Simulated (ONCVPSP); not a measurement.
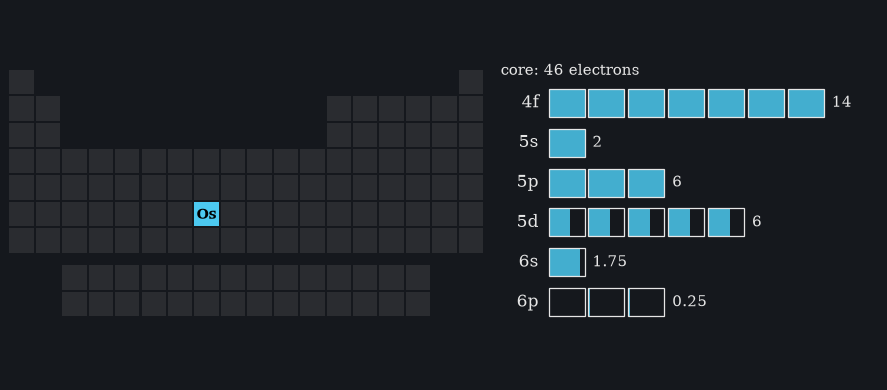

*Left, the place of osmium in the periodic table; right, the valence shells of the reference configuration: a box for each of the 2l + 1 orbitals, shaded by the share of the shell that is filled, with the electron count at the right.*

**Pseudopotential generation for Os (part 1 of 2)**

Osmium (Os, Z = 76), core [Kr] 4d10, reference valence 4f14 5s2 5p6 5d6 6s1.75 6p0.25, valence charge 30. Computed at this level: ONCV potential, LDA (Perdew-Wang 92), scalar-relativistic, made with ONCVPSP 4.0.1.

**Summary**

- outcome: generated, with a ghost state
- cutoffs needed: 235 Ha and 254 Ha (the cutoffs at which the residual kinetic energy of the hardest occupied pseudo-wave falls to 1 and 0.1 mHa per electron)
- ghost test: GHOST(-) flagged for s at -1225.1 eV, p at -436.8 eV; GHOST(+) flagged for s at 245.1 eV, d at 81.7 eV
- largest excitation error: -11 meV (all-electron minus pseudo) for 4f14 5s2 5p6 5d6 6s0 6p0, out of 4 test configurations
- rms error of d²Exc/dni dnj: 4.67 mHa without and 0.88 mHa with the model core
- range over which the phases arctan(r R′/R) at the test radius agree within 0.05 rad (a looser test near the poles than one of phase shifts): s: over the whole range computed; p: over the whole range computed; d: over the whole range computed; f: over the whole range computed
- hardware: 1 CPU thread, shared host
- wall time: 7.1 s

**Notes**

The potential has a bound ghost state, so it can't be used as it stands. Warnings of the program, in the generation or the tests: wellstate: negative energy specified for n= 5 l= 3.

**Input file**
```
# ATOM AND REFERENCE CONFIGURATION
# atsym  z   nc   nv     iexc    psfile
  Os 76.00    9    6  -001012      upf
#
#   n    l    f
    1    0    2.00
    2    0    2.00
    2    1    6.00
    3    0    2.00
    3    1    6.00
    3    2   10.00
    4    0    2.00
    4    1    6.00
    4    2   10.00
    4    3   14.00
    5    0    2.00
    5    1    6.00
    5    2    6.00
    6    0    1.75
    6    1    0.25
#
# PSEUDOPOTENTIAL AND OPTIMIZATION
# lmax
    3
#
#   l,   rc,      ep,       ncon, nbas, qcut
    0    1.55    0.00    3    8    9.10
    1    1.55    0.00    3    6    8.80
    2    2.25    0.00    4    8    8.40
    3    0.75    0.00    4    9   23.40
#
# LOCAL POTENTIAL
# lloc, lpopt,  rc(5),   dvloc0
    4    5    0.55   -1.00
#
# VANDERBILT-KLEINMAN-BYLANDER PROJECTORs
# l, nproj, debl
    0    2    2.60
    1    2    0.70
    2    2    3.30
    3    2    0.70
#
# MODEL CORE CHARGE
# icmod, fcfact, rcfact
    1    0.55    0.00
#
# LOG DERIVATIVE ANALYSIS
# epsh1, epsh2, depsh
   -5.00    5.00    0.04
#
# OUTPUT GRID
# rlmax, drl
    6.00    0.01
#
# TEST CONFIGURATIONS
# ncnf
    4
# nvcnf
#   n    l    f
    6
    4    3   14.00
    5    0    2.00
    5    1    6.00
    5    2    6.00
    6    0    2.00
    6    1    0.00
#
    6
    4    3   14.00
    5    0    2.00
    5    1    6.00
    5    2    6.00
    6    0    1.00
    6    1    0.00
#
    6
    4    3   14.00
    5    0    2.00
    5    1    6.00
    5    2    6.00
    6    0    0.00
    6    1    0.00
#
    6
    4    3   14.00
    5    0    2.00
    5    1    6.00
    5    2    6.00
    6    0    1.00
    6    1    1.00
#
```

Launched with:
```bash
oncvpsp.x < Os.dat > Os.out
```

**Output (extracts)**
```
ONCVPSP  (Optimized Norm-Conservinng Vanderbilt PSeudopotential)
scalar-relativistic version 4.0.1

#   n    l    f        energy (Ha)
    1    0    2.00    -2.7128462E+03
    2    0    2.00    -4.7252703E+02
    2    1    6.00    -4.1158754E+02
    3    0    2.00    -1.0996089E+02
    3    1    6.00    -9.2071796E+01
    3    2   10.00    -7.2060785E+01
    4    0    2.00    -2.3194189E+01
    4    1    6.00    -1.7324900E+01
    4    2   10.00    -1.0039590E+01
    4    3   14.00    -1.9390771E+00
    5    0    2.00    -3.3922829E+00
    5    1    6.00    -1.8935815E+00
    5    2    6.00    -2.5355103E-01
    6    0    1.75    -2.4660593E-01
    6    1    0.25    -6.0881272E-02

Reference configufation results
  iterations    26
  all-electron total energy (Ha)   -1.72439705D+04

Begin loop to  construct optimized pseudo wave functions
and semi-local pseudopoentials for all angular momenta

Calculating optimized projector #   1

 for l=   0

    Fraction of norm inside rc  0.937033
    Optimizing pswf for qcut=   9.10 a_B^-1,  ecut=  41.39 Ha
    Residual kinetic energy error=  1.88D-07 Ha

    Energy error per electron        Cutoff
         Ha          eV             Ha
         0.01000     0.27211       21.55
         0.00100     0.02721       27.38
         0.00010     0.00272       32.13
         0.00001     0.00027       35.67

Calculating optimized projector #   2

 for l=   0

    Fraction of norm inside rc  0.057121
    Optimizing pswf for qcut=   9.10 a_B^-1,  ecut=  41.39 Ha
    Residual kinetic energy error=  8.77D-08 Ha

    Energy error per electron        Cutoff
         Ha          eV             Ha
         0.01000     0.27211       17.58
         0.00100     0.02721       24.81
         0.00010     0.00272       30.14
         0.00001     0.00027       34.56

Calculating optimized projector #   1

 for l=   1

    Fraction of norm inside rc  0.838879
    Optimizing pswf for qcut=   8.80 a_B^-1,  ecut=  38.73 Ha
    Residual kinetic energy error=  2.87D-06 Ha

    Energy error per electron        Cutoff
         Ha          eV             Ha
         0.01000     0.27211       17.71
         0.00100     0.02721       25.95
         0.00010     0.00272       31.17
         0.00001     0.00027       35.39

Calculating optimized projector #   2

 for l=   1

    Fraction of norm inside rc  0.021976
    Optimizing pswf for qcut=   8.80 a_B^-1,  ecut=  38.73 Ha
    Residual kinetic energy error=  2.46D-07 Ha

    Energy error per electron        Cutoff
         Ha          eV             Ha
         0.01000     0.27211        6.71
         0.00100     0.02721       17.59
         0.00010     0.00272       26.66
         0.00001     0.00027       32.33

   Wellstate for l =  2  n =  8
     eigenvalue =   3.0464
     asymptotic potential =   3.5464
     half-point radius =  4.3797

Calculating optimized projector #   1

 for l=   2

    Fraction of norm inside rc  0.768587
    Optimizing pswf for qcut=   8.41 a_B^-1,  ecut=  35.35 Ha
    Residual kinetic energy error=  2.92D-09 Ha

    Energy error per electron        Cutoff
         Ha          eV             Ha
         0.01000     0.27211       13.31
         0.00100     0.02721       17.79
         0.00010     0.00272       21.67
         0.00001     0.00027       25.03

Calculating optimized projector #   2

 for l=   2

    Fraction of norm inside rc  0.158317
    Optimizing pswf for qcut=   8.41 a_B^-1,  ecut=  35.35 Ha
    Residual kinetic energy error=  7.97D-10 Ha

    Energy error per electron        Cutoff
         Ha          eV             Ha
         0.01000     0.27211       14.23
         0.00100     0.02721       18.58
         0.00010     0.00272       22.58
         0.00001     0.00027       26.07

WARNING wellstate: negative energy specified for n= 5 l=  3
WARNING scattering state with energy  0.25000000
WARNING will be used for the first projector

   Wellstate for l =  3  n =  5
     eigenvalue =   0.2500
     asymptotic potential =   0.7500
     half-point radius = 11.4351

Calculating optimized projector #   1

 for l=   3

    Fraction of norm inside rc  0.806813
    Optimizing pswf for qcut=  23.38 a_B^-1,  ecut= 273.40 Ha
    Residual kinetic energy error=  1.08D-05 Ha

    Energy error per electron        Cutoff
         Ha          eV             Ha
         0.01000     0.27211      208.88
         0.00100     0.02721      234.51
         0.00010     0.00272      254.37
         0.00001     0.00027      275.51

Calculating optimized projector #   2

 for l=   3

    Fraction of norm inside rc  0.000236
    Optimizing pswf for qcut=  23.38 a_B^-1,  ecut= 273.40 Ha
    Residual kinetic energy error=  8.94D-09 Ha

    Energy error per electron        Cutoff
         Ha          eV             Ha
         0.01000     0.27211       33.72
         0.00100     0.02721      115.24
         0.00010     0.00272      165.73
         0.00001     0.00027      203.43

Construct Vanderbilt / Kleinmman-Bylander projectors

B matrix Hermiticity error, ll=   0
   1   2    4.9370E-04

  Orthonormal projector coefficients  3.5006E+01  2.5256E+00

B matrix Hermiticity error, ll=   1
   1   2    1.5472E-04

  Orthonormal projector coefficients  2.7570E+01  1.6401E+00

B matrix Hermiticity error, ll=   2
   1   2    2.5875E-04

  Orthonormal projector coefficients  1.6753E+01  9.5298E-01

B matrix Hermiticity error, ll=   3
   1   2    5.4796E-05

  Orthonormal projector coefficients -2.8139E+01 -9.9137E+00

Model core correction analysis
  based on d2Exc/dn_idn_j

d2excae - all-electron derivatives

   -2.665770D-02   -1.125538D-02   -8.070059D-03   -3.148810D-03
   -8.815309D-04   -3.230070D-04
   -1.125529D-02   -2.618034D-02   -2.316900D-02   -1.173133D-02
   -1.887235D-03   -7.201252D-04
   -8.070004D-03   -2.316902D-02   -2.298120D-02   -1.447081D-02
   -2.679748D-03   -7.683143D-04
   -3.148800D-03   -1.173138D-02   -1.447084D-02   -1.420632D-02
   -4.940053D-03   -1.034654D-03
   -8.815320D-04   -1.887242D-03   -2.679736D-03   -4.940100D-03
   -3.590186D-03   -7.990244D-04
   -3.230077D-04   -7.201364D-04   -7.683228D-04   -1.034690D-03
   -7.990606D-04   -2.001049D-04

d2excps - pseudofunction derivatives with no core correction

   -5.275396D-02   -1.722986D-02   -1.131339D-02   -3.619323D-03
   -1.442788D-03   -4.865024D-04
   -1.722986D-02   -2.799334D-02   -2.468063D-02   -1.265371D-02
   -2.050438D-03   -7.853942D-04
   -1.131339D-02   -2.468067D-02   -2.411016D-02   -1.514858D-02
   -2.813917D-03   -8.174485D-04
   -3.619327D-03   -1.265378D-02   -1.514862D-02   -1.452825D-02
   -5.000417D-03   -1.061191D-03
   -1.442804D-03   -2.050449D-03   -2.813906D-03   -5.000464D-03
   -3.605247D-03   -8.049907D-04
   -4.865075D-04   -7.854073D-04   -8.174579D-04   -1.061227D-03
   -8.050269D-04   -2.023111D-04

rms 2nd derivative error    4.674210E-03

Polynomial model core charge

d2excps - pseudofunction derivatives with core correction

   -3.108189D-02   -1.245713D-02   -8.619247D-03   -3.014889D-03
   -9.923015D-04   -3.526091D-04
   -1.245706D-02   -2.453156D-02   -2.235017D-02   -1.193667D-02
   -1.788665D-03   -6.846395D-04
   -8.619200D-03   -2.235016D-02   -2.248211D-02   -1.461631D-02
   -2.647579D-03   -7.498663D-04
   -3.014879D-03   -1.193671D-02   -1.461633D-02   -1.433495D-02
   -4.953972D-03   -1.040727D-03
   -9.923033D-04   -1.788667D-03   -2.647566D-03   -4.954019D-03
   -3.583154D-03   -7.972882D-04
   -3.526101D-04   -6.846484D-04   -7.498738D-04   -1.040763D-03
   -7.973243D-04   -1.993498D-04

rms 2nd derivative error    8.756630E-04

Pseudoatom total energy -445.720555

Diagnostic tests using Vanderbilt-Kleinman-Bylander pseudopotentials
  1 or more projectors used as specified by nproj input data

   l    rcore       rmatch      e in        delta e   norm test  slope test

   0   1.5516028   1.5987128  -3.3922829   0.0000047   1.0002393   1.0002316
   0   1.5516028   1.5987128  -0.2466059   0.0000077   1.0000621   1.0000470

   1   1.5516028   1.5987128  -1.8935815  -0.0000006   1.0001879   1.0002046
   1   1.5516028   1.5987128  -0.0608813   0.0000033   1.0000808   1.0000663

   2   2.2617955   2.3304685  -0.2535510  -0.0000017   1.0000414   1.0000461
run_diag: lschvkbbe ERROR   2   4   2  60  3.04644896E+00  2.69180407E+00
   2   2.2617955   2.3304685   3.0464490  -0.3546449   0.0502286   0.0876879

   3   0.7523586   0.7752018  -1.9390771  -0.0000298   1.0006479   1.0006256
   3   0.7523586   0.7752018   0.2500000  -0.0001403   1.0010478   1.0010478

 Testing for bound ghosts
   n   l    E NL Schr. Eq   E Basis Diag.   E Cutoff

       0                      -45.022299    109.82  WARNING - GHOST(-)
   1   0       -3.392278       -3.392239    109.82
   2   0       -0.246598       -0.182395    109.82

       1                      -16.053475     64.60  WARNING - GHOST(-)
   2   1       -1.893582       -1.893537     64.60
   3   1       -0.060878        0.126865     64.60

   3   2       -0.253553       -0.253124     67.43

   4   3       -1.939107       -1.936368    872.51

 Testing for highly-localized positive-energy ghosts
       l    <radius>/rc     E Basis Diag.   E Cutoff

       0        0.934396        9.006112    109.82  WARNING - GHOST(+)

       2        0.165689        3.003547     67.43  WARNING - GHOST(+)

Test configuration 0

   n   l     f        eae           eps        diff
   1   0  2.0000-2712.84621350
   2   0  2.0000 -472.52703205
   2   1  6.0000 -411.58753786
   3   0  2.0000 -109.96088558
   3   1  6.0000  -92.07179614
   3   2 10.0000  -72.06078496
   4   0  2.0000  -23.19418850
   4   1  6.0000  -17.32489960
   4   2 10.0000  -10.03959027
   4   3 14.0000   -1.93907712   -1.93910689   -2.98D-05
   5   0  2.0000   -3.39228290   -3.39227816    4.74D-06
   5   1  6.0000   -1.89358147   -1.89358203   -5.52D-07
   5   2  6.0000   -0.25355103   -0.25355271   -1.68D-06
   6   0  1.7500   -0.24660593   -0.24659821    7.72D-06
   6   1  0.2500   -0.06088127   -0.06087800    3.27D-06

    Total energies and differences
      AE_ref= -1.72439705D+04  AE_tst= -1.72439705D+04  dif=  0.00D+00
      PS_ref= -4.45720555D+02  PS_tst= -4.45720555D+02  dif= -1.71D-13
      PSP excitation error=  1.71D-13

Test configuration 1

   n   l     f        eae           eps        diff
   1   0  2.0000-2712.82878198
   2   0  2.0000 -472.50988726
   2   1  6.0000 -411.57039579
   3   0  2.0000 -109.94364875
   3   1  6.0000  -92.05456126
   3   2 10.0000  -72.04357728
   4   0  2.0000  -23.17690974
   4   1  6.0000  -17.30762397
   4   2 10.0000  -10.02232734
   4   3 14.0000   -1.92181420   -1.92151880    2.95D-04
   5   0  2.0000   -3.37497359   -3.37492724    4.64D-05
   5   1  6.0000   -1.87622392   -1.87621591    8.01D-06
   5   2  6.0000   -0.23746054   -0.23747140   -1.09D-05
   6   0  2.0000   -0.23442202   -0.23440774    1.43D-05

    Total energies and differences
      AE_ref= -1.72439705D+04  AE_tst= -1.72440166D+04  dif= -4.61D-02
      PS_ref= -4.45720555D+02  PS_tst= -4.45766644D+02  dif= -4.61D-02
      PSP excitation error=  1.15D-05

Test configuration 2
```

(Continued in part 2.)
